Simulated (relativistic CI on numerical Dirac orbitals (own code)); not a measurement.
# Relativistic CI calculation for Cm³⁺

Cm³⁺. Computed at this level: Dirac-Coulomb-Breit CI, KLI orbitals optimised for each configuration, model QED (radiative potential, 1s self-energy scaled to tabulated hydrogen-like ionisation energies), valence Slater integrals scaled by 0.8, one configuration in a parametric crystal field (relativistic CI on numerical Dirac orbitals, in-house).

**The input**
```
atom Cm  Z=96  charge=3  electrons=93
nucleus A=247  rms_radius_fm=5.8153
hamiltonian dirac-coulomb  breit=on  qed=on  c_scale=1
orbitals kli  potential=per-configuration
slater_scale 0.8
correlation none
mixing on
configurations
  [Rn] 5f7
end
crystal_field D3d B20=5100 B40=240 B43=4320 B60=290 B63=490 B66=-930
```

Hardware: 1 CPU thread, shared host.

The program writes its results to a structured record and prints no log; tables and figures of this report are taken from that record.

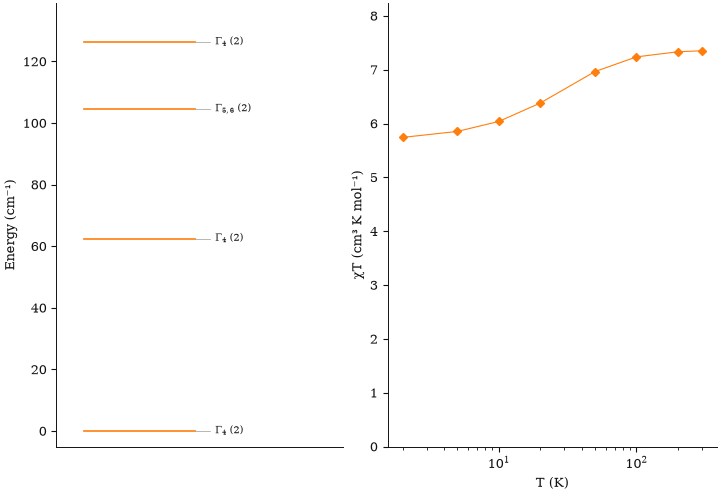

*Cm³⁺ (5f⁷) in a field of D3d symmetry with B20 = 5,100, B40 = 240, B43 = 4,320, B60 = 290, B63 = 490, B66 = −930 cm⁻¹ (Wybourne parameters). Labels give the double-group representation and, in brackets, the degeneracy; the lowest 4 of 1716 levels are drawn. One open-shell configuration in a parametric field without covalency; powder susceptibility by Van Vleck's formula.*

The ground level is Γ₄, a Kramers doublet, with total spin S = 3.29 and J = 3.50 (from expectation values); its principal g values, for an effective spin of 1/2, are 0.21, 0.21 and 13.46. The next level lies at 62 cm⁻¹ (Γ₄). The field lowers the ground state by 89 cm⁻¹ against the free ion. χT is 5.74 cm³ K mol⁻¹ at 2 K, 6.96 at 50 K and 7.35 at 300 K, an effective moment of 7.67 μB at room temperature.

**Summary**

- outcome: converged
- levels computed: 1716
- CPU time: 17 s
